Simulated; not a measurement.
## Single-point calculation, with input and output: TaO₂

TaO₂ (P-3m1, 3 atoms in the cell), computed with DFT r2SCAN, scalar-relativistic, plane waves, PAW.

The structure was built on a prototype by a generator; it need not be a known phase. The run did not end well. It belongs to a series of runs on one base structure; here: volume fm: 0.92 V/V0. Figures and captions count atoms from 1; the log counts them from 0 in places.

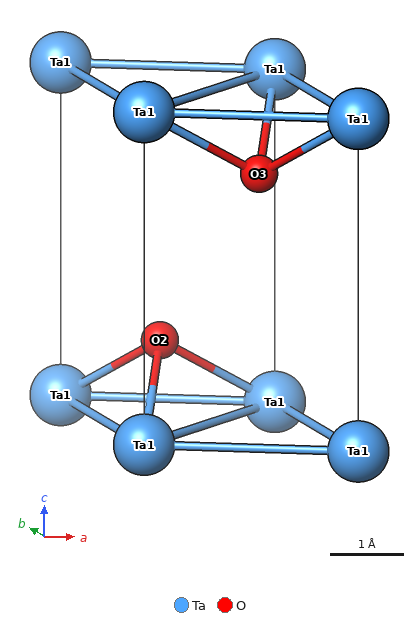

Figure 1. The structure as given in the input (ball-and-stick view of the cell of the calculation, seen slightly off an axis; atoms are numbered from 1 in the order of the input). An atom can appear more than once, as a periodic image. Near neighbours in the periodic cell (some may lie outside the picture): Ta has 6 O at 2.01 Å and 6 Ta at 2.97 Å; O has 3 Ta at 2.01 Å.

## Input
```yaml
crystal:
  lattice:
    - [2.9742877732, 0.0, 0.0]
    - [-1.4871438866, 2.5758087697, 0.0]
    - [0.0, 0.0, 4.7325271784]
  atoms:
    - { symbol: Ta, position: [0.0, 0.0, 0.0], spin: 1.0 }
    - { symbol: O, position: [0.3333333333, 0.6666666667, 0.2215345428] }
    - { symbol: O, position: [0.6666666667, 0.3333333333, 0.7784654572] }
basis:
  ecutwfc: 500
kpoints:
  mp_grid: { grid: [18, 18, 10] }
hamiltonian:
  xc: r2scan
scf:
  occupations: { method: gaussian, width: 0.1 }
output:
  forces: true
  stress: true
  eigenvalues: true
  populations: true
magnetization:
  spin_polarized: true
```

Machine: 1 thread of Intel Xeon @ 2.50GHz (Skylake/Cascade Lake), 189 GiB of memory available, shared host.

Launch command:
```bash
dft run input.yaml --threads 1 --pin off --max-ram 2560MiB --backend cpu --events-out ev --progress --plain --runs-dir out
```

## The program's output
```
Engine: dft, x86_64-unknown-linux-gnu
Pseudopotentials: kind: paw
Pseudopotential: Ta, paw, valence charge 13, recommended cutoff 500 eV (meta_gga), Ta.paw
Pseudopotential: O, paw, valence charge 6, recommended cutoff 500 eV (meta_gga), O.paw
Functional definition: r2SCAN
  parameter k0 = 0.174
  parameter k1 = 0.065
  parameter a1 = 4.9479
  exchange = r2scan_x(k0 = k0, k1 = k1, a1 = a1)
  correlation = r2scan_c
Crystal: 3 atoms, lattice volume = 36.257 Å³
Basis set: ecut = 500 eV, 941 PW (Γ), exchange–correlation on 96×96×144 points (64 copies of the dense FFT grid, shifted against one another)
Bands: 17, of which v1, the nominal top of the filled ones, is band 13 counted from 1 (12 counted from 0)
Symmetry: 12 space group operations
Space group: P-3m1 (ITA 164), of the structure as read, at distance tolerance 3.3e-5 Å
Magnetic group: BNS 164.85 (UNI 1315), of the structure as read, at distance tolerance 3.3e-5 Å
k-points: 330 of 3240
Non-local potential: Ta, projectors of the file, l = 0: 3, l = 1: 2, l = 2: 2, l = 3: 1
Non-local potential: O, projectors of the file, l = 0: 2, l = 1: 2, l = 2: 1
PAW form: soft (Blöchl's): semilocal exchange-correlation on the pseudo side does not see the compensation charge
PAW frozen core: Ta, regenerated for the run's functional (the file was generated under x = pbe(κ = 0.804, μ = 0.2195149727645171), c = pbe(β = 0.06672455060314922))
PAW frozen core: O, regenerated for the run's functional (the file was generated under x = pbe(κ = 0.804, μ = 0.2195149727645171), c = pbe(β = 0.06672455060314922))
PAW one-centre angular grid: Ta, 590 points (default); XC on 160 Gauss nodes
PAW one-centre angular grid: O, 302 points (default); XC on 160 Gauss nodes
Initial density: superposition of atomic densities (chi_scale 0.1, normalization cell, long waves kept (reshape's long-wave potential 0.05 eV rms))
Starting moments: Σ|m| = 1 μB on 1 of 3 sites
Initial wavefunctions: pseudopotential atomic-orbital guess
Functional: x = r2scan, c = r2scan; τ floored in thin density (d = 2e-4 eV/Å³)
SCF iter   1: F=—  HF=-11083.669762 eV  |F-HF|=—  |Δ(HF+E_count)|=         —  Δρ=3.29e-2 (↑2.84e-2 ↓3.29e-2)  dr2=1.60e0  dr2_τ=8.17e-2  dr2_m=2.55e-2  M=0.737 μB ∫|m|=0.741 μB  β_m=1.00  ethr=3.10e-3  ⟨swp⟩=5.9  Hψ=62384  notcnv=0
Mixer restart at iter 1: flushing history
preconditioner: auto → none  [metal: Δε(μ)=0.006 eV  Ē_g=13.886 eV  σ=0.100 eV  W_gap=0.03  n_scr=8 (ndim 8)  ℏωp=25.4 eV  f_vac=0.007  D(μ)=1.47/eV (n_scr^D=10)  sad-step TF]
SCF iter   2: F=—  HF=-11083.686610 eV  |F-HF|=—  |Δ(HF+E_count)|=   1.68e-2  Δρ=2.35e-2 (↑2.35e-2 ↓2.32e-2)  dr2=1.11e0  dr2_τ=8.00e-3  dr2_m=2.46e-3  M=0.761 μB ∫|m|=0.765 μB  β_m=0.30  ethr=3.10e-3  ⟨swp⟩=2.0  Hψ=19217  notcnv=0  defer=91  κ⁻¹=1.0e0(r=1)
SCF iter   3: F=—  HF=-11083.465400 eV  |F-HF|=—  |Δ(HF+E_count)|=   2.21e-1  Δρ=1.26e-2 (↑1.26e-2 ↓1.04e-2)  dr2=1.57e-1  dr2_τ=1.99e-3  dr2_m=1.47e-2  M=0.736 μB ∫|m|=0.748 μB  β_m=0.44  ethr=3.10e-3  ⟨swp⟩=2.3  Hψ=18598  notcnv=0  defer=91  κ⁻¹=1.9e-1(r=2)
SCF iter   4: F=—  HF=-11083.472944 eV  |F-HF|=—  |Δ(HF+E_count)|=         —  Δρ=7.47e-3 (↑6.77e-3 ↓7.47e-3)  dr2=1.43e-2  dr2_τ=6.24e-4  dr2_m=1.03e-2  M=0.650 μB ∫|m|=0.664 μB  β_m=1.00  ethr=6.27e-4  ⟨swp⟩=3.0  Hψ=23128  notcnv=0  defer=95
Mixer restart at iter 4: flushing history
SCF iter   5: F=—  HF=-11083.502513 eV  |F-HF|=—  |Δ(HF+E_count)|=   2.96e-2  Δρ=4.15e-3 (↑4.15e-3 ↓3.54e-3)  dr2=7.04e-3  dr2_τ=2.63e-4  dr2_m=1.69e-3  M=0.588 μB ∫|m|=0.595 μB  β_m=1.00  ethr=5.71e-5  ⟨swp⟩=2.0  Hψ=23344  notcnv=0  defer=97  κ⁻¹=1.0e0(r=1)
SCF iter   6: F=—  HF=-11083.507572 eV  |F-HF|=—  |Δ(HF+E_count)|=   5.06e-3  Δρ=2.27e-3 (↑2.27e-3 ↓1.98e-3)  dr2=2.32e-3  dr2_τ=1.00e-4  dr2_m=3.96e-4  M=0.518 μB ∫|m|=0.522 μB  β_m=1.00  ethr=2.82e-5  ⟨swp⟩=2.2  Hψ=18964  notcnv=0  defer=109  κ⁻¹=1.5e-1(r=2)
SCF iter   7: F=—  HF=-11083.507121 eV  |F-HF|=—  |Δ(HF+E_count)|=   4.51e-4  Δρ=6.31e-4 (↑4.78e-4 ↓6.31e-4)  dr2=1.34e-4  dr2_τ=6.30e-6  dr2_m=2.22e-5  M=0.443 μB ∫|m|=0.445 μB  β_m=1.00  ethr=9.28e-6  ⟨swp⟩=2.0  Hψ=19309  notcnv=0  defer=109  κ⁻¹=1.5e-2(r=3)
SCF iter   8: F=—  HF=-11083.505779 eV  |F-HF|=—  |Δ(HF+E_count)|=   1.34e-3  Δρ=4.41e-4 (↑3.56e-4 ↓4.41e-4)  dr2=1.94e-5  dr2_τ=5.77e-6  dr2_m=3.96e-5  M=0.443 μB ∫|m|=0.446 μB  β_m=1.00  ethr=5.36e-7  ⟨swp⟩=2.0  Hψ=18883  notcnv=0  defer=109  κ⁻¹=2.2e-3(r=4)
SCF iter   9: F=—  HF=-11083.505734 eV  |F-HF|=—  |Δ(HF+E_count)|=   4.54e-5  Δρ=4.48e-4 (↑3.82e-4 ↓4.48e-4)  dr2=1.40e-5  dr2_τ=6.49e-6  dr2_m=4.85e-5  M=0.454 μB ∫|m|=0.456 μB  β_m=1.00  ethr=7.76e-8  ⟨swp⟩=2.1  Hψ=18864  notcnv=0  defer=109  κ⁻¹=4.5e-5(r=5)
SCF iter  10: F=—  HF=-11083.505913 eV  |F-HF|=—  |Δ(HF+E_count)|=   1.79e-4  Δρ=3.75e-4 (↑3.25e-4 ↓3.75e-4)  dr2=1.05e-5  dr2_τ=4.45e-6  dr2_m=3.49e-5  M=0.475 μB ∫|m|=0.478 μB  β_m=1.00  ethr=5.58e-8  ⟨swp⟩=2.3  Hψ=20176  notcnv=0  defer=109  κ⁻¹=2.8e-5(r=6)
SCF iter  11: F=—  HF=-11083.506188 eV  |F-HF|=—  |Δ(HF+E_count)|=   2.75e-4  Δρ=8.54e-5 (↑8.31e-5 ↓8.54e-5)  dr2=1.83e-6  dr2_τ=2.59e-7  dr2_m=1.43e-6  M=0.529 μB ∫|m|=0.533 μB  β_m=1.00  ethr=4.20e-8  ⟨swp⟩=3.3  Hψ=27684  notcnv=0  defer=109  κ⁻¹=6.0e-6(r=7)
SCF iter  12: F=—  HF=-11083.506199 eV  |F-HF|=—  |Δ(HF+E_count)|=   1.11e-5  Δρ=3.66e-5 (↑3.11e-5 ↓3.66e-5)  dr2=4.16e-7  dr2_τ=3.15e-8  dr2_m=1.33e-7  M=0.519 μB ∫|m|=0.522 μB  β_m=1.00  ethr=7.32e-9  ⟨swp⟩=3.2  Hψ=25350  notcnv=0  defer=109  κ⁻¹=4.4e-6(r=8)
SCF iter  13: F=—  HF=-11083.506198 eV  |F-HF|=—  |Δ(HF+E_count)|=   1.28e-6  Δρ=2.13e-5 (↑2.13e-5 ↓1.95e-5)  dr2=1.05e-7  dr2_τ=1.60e-8  dr2_m=7.21e-8  M=0.521 μB ∫|m|=0.524 μB  β_m=1.00  ethr=1.67e-9  ⟨swp⟩=2.4  Hψ=20325  notcnv=0  defer=109  κ⁻¹=1.2e-5(r=8)
SCF iter  14: F=—  HF=-11083.506198 eV  |F-HF|=—  |Δ(HF+E_count)|=   3.92e-7  Δρ=4.67e-6 (↑4.67e-6 ↓4.59e-6)  dr2=1.41e-8  dr2_τ=8.38e-10  dr2_m=2.21e-10  M=0.519 μB ∫|m|=0.522 μB  β_m=1.00  ethr=4.21e-10  ⟨swp⟩=3.2  Hψ=25142  notcnv=0  defer=109  κ⁻¹=6.5e-6(r=8)
SCF iter  15: F=—  HF=-11083.506198 eV  |F-HF|=—  |Δ(HF+E_count)|=   8.90e-8  Δρ=3.07e-6 (↑3.07e-6 ↓2.51e-6)  dr2=1.53e-9  dr2_τ=3.33e-10  dr2_m=2.10e-9  M=0.518 μB ∫|m|=0.521 μB  β_m=1.00  ethr=5.64e-11  ⟨swp⟩=3.8  Hψ=42767  notcnv=0  κ⁻¹=8.6e-6(r=8)
SCF iter  16: F=—  HF=-11083.506198 eV  |F-HF|=—  |Δ(HF+E_count)|=   8.62e-9  Δρ=1.63e-6 (↑1.63e-6 ↓1.42e-6)  dr2=2.96e-10  dr2_τ=9.47e-11  dr2_m=6.08e-10  M=0.518 μB ∫|m|=0.521 μB  β_m=1.00  ethr=6.13e-12  ⟨swp⟩=3.2  Hψ=30669  notcnv=0  κ⁻¹=2.1e-6(r=8)
SCF iter  17: F=—  HF=-11083.506198 eV  |F-HF|=—  |Δ(HF+E_count)|=   2.28e-9  Δρ=9.25e-7 (↑9.25e-7 ↓8.46e-7)  dr2=4.41e-11  dr2_τ=3.32e-11  dr2_m=2.33e-10  M=0.518 μB ∫|m|=0.521 μB  β_m=1.00  ethr=1.18e-12  ⟨swp⟩=3.0  Hψ=26570  notcnv=0  κ⁻¹=3.8e-7(r=8)
```

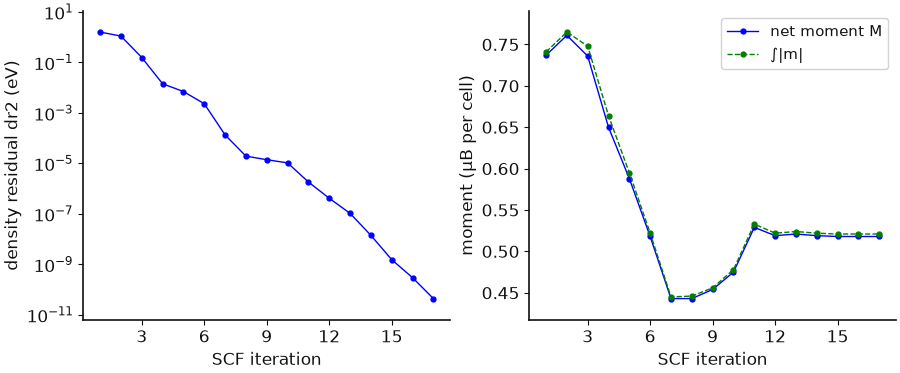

Figure 2. Convergence of the self-consistent field: density residual dr2 and magnetic moment against the SCF iteration. The run ended after 17 iterations. The net moment goes from 0.7 to 0.5 μB per cell.

## Outcome

- outcome: stopped at the time limit
- space group (tolerance 0.01 Å): P-3m1 (164)
- wall time: 2.8 min
- peak memory: 0.74 GiB

## Diagnosis

The run was cut off by its time limit, so the output is incomplete. The electronic state found may not be the lowest one.
